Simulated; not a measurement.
## Electronic structure of C3H8GeO (SMILES CC1O[CH]1[GeH3]) in real space

The calculation's input:

```
crystal:
  periodic: [false, false, false]
  atoms:
    - { symbol: C, position_ang: [-1.739, 0.9052, 0.5862] }
    - { symbol: C, position_ang: [-0.3812, 0.723, 0.0385] }
    - { symbol: O, position_ang: [0.52, 0.552, 1.0692] }
    - { symbol: C, position_ang: [0.3061, -0.5824, 0.3201] }
    - { symbol: Ge, position_ang: [1.7119, -1.0983, -0.8611] }
    - { symbol: H, position_ang: [-2.5238, 0.6516, -0.1955] }
    - { symbol: H, position_ang: [-1.9482, 0.3806, 1.5132] }
    - { symbol: H, position_ang: [-1.8914, 2.0474, 0.7786] }
    - { symbol: H, position_ang: [0.0327, 1.3675, -0.7421] }
    - { symbol: H, position_ang: [-0.3331, -1.3384, 0.942] }
    - { symbol: H, position_ang: [1.1646, -1.9735, -1.9783] }
    - { symbol: H, position_ang: [2.3904, 0.1909, -1.4122] }
    - { symbol: H, position_ang: [2.7115, -1.8603, -0.0438] }
basis:
  gaussian: { orbitals: def2-mTZVP }
hamiltonian:
  xc: revpbe
  dispersion: d4
relax:
  f_tol: 0.015
  max_steps: 40
output:
  orbitals: {}
```

Launched as:

```sh
dft run input.yaml --threads 2 --pin off --max-ram 3072MiB --backend cpu --events-out ev --progress --plain --runs-dir out
```

The fields are those of the relaxed geometry.

Theory: RKS revPBE-D4/def2-mTZVP.

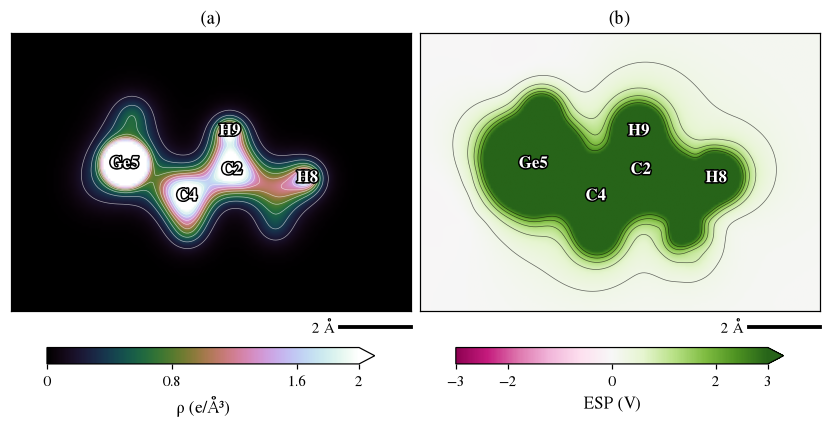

Figure 1. (a) total electron density; (b) molecular electrostatic potential on the plane of atoms C2, C4 and Ge5.

Q: What does the map show?

A:
- The section cuts through C, Ge and H sites.
- C–C (1.48 Å): the density is about 1.6 e/Å³ at the midpoint.
- C–Ge (1.98 Å): the density is about 0.83 e/Å³ at the midpoint.
- C–H (1.10 Å): ρ at the midpoint is about 2 e/Å³.
- The potential has no marked negative region in this plane.

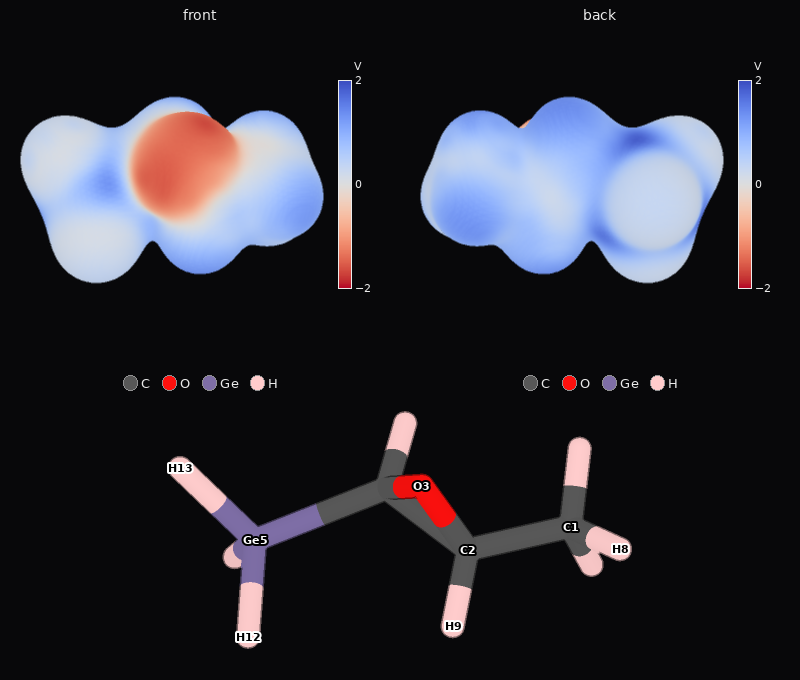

Figure 2. The electrostatic potential painted on the density surface at 0.004 e/bohr³, seen from the front and from behind; red is negative and blue positive. The bare structure is drawn below in the same view.

Q: Where is the surface potential most negative and most positive?

A: The most negative region (about −1.5 V, or −35 kcal/mol for a unit charge) lies over O3, the most positive (about +1.6 V, or +37 kcal/mol for a unit charge) over Ge5. O3 is a likely acceptor of a hydrogen bond.

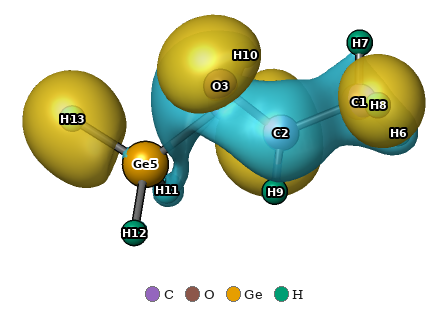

Figure 3. The HOMO−1 at ±0.08 Å⁻³ᐟ² (yellow and cyan are the two phases), seen at an oblique angle.

Q: Where does this orbital lie, and at what energy?

A: It lies mainly on C4 (about 25 %), O3 (about 25 %), C2 (about 20 %), Ge5 (about 10 %), H13 (about 5 %) and C1 (about 5 %). Its energy is −7.19 eV.

The revPBE-D4/def2-mTZVP relaxation behind this (13 atoms in its input) took 33 s of wall time on 2 threads of Arm Neoverse V2, with a peak memory of 0.19 GiB. The host was shared with other jobs. The program was a development build.
